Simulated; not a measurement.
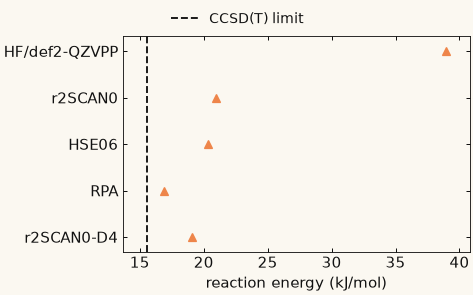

Electronic reaction energy of SnHCl₂F ([F][SnH]([Cl])[Cl]) + CH₄S (CS) → CH₄ClFSSn (C[S][SnH]([F])[Cl]) + HCl (Cl) (SMILES in brackets) at several levels (functionals in def2-TZVPP unless a basis is named), isolated molecules at PBE0-D4 triple-zeta geometries, minima by their frequencies, no zero-point or thermal terms. The line is frozen-core CCSD(T) at the basis limit (MP2 extrapolated from triple and quadruple zeta, plus CCSD(T) less MP2 in a smaller set). RPA holds a correlation term that converges slowly with the basis, so part of the distance to the limit is basis error. No dispersion term is added to r2SCAN0 and HSE06. Core potentials past Kr.

What do zero-point energy and temperature add?

Zero-point change −3.5 kJ/mol; at 298.15 K and 1 bar the CCSD(T) limit plus thermal terms gives an enthalpy of reaction of 15.0 and a free energy of 19.2 kJ/mol (harmonic PBE0-D4 modes, ideal gas).

Give the values.

```csv
level,kJ/mol,less CCSD(T) limit
HF/def2-QZVPP,39.0,23.4
r2SCAN0,20.9,5.4
HSE06,20.3,4.8
RPA,16.9,1.3
r2SCAN0-D4,19.1,3.6
CCSD(T) limit,15.5,0.0
```

Known limits of this run: outer-core shells are correlated without core-valence functions, which makes the correlated values less sure; spin-orbit coupling is left out, and with Sn it can shift these values; one conformer of each flexible molecule.
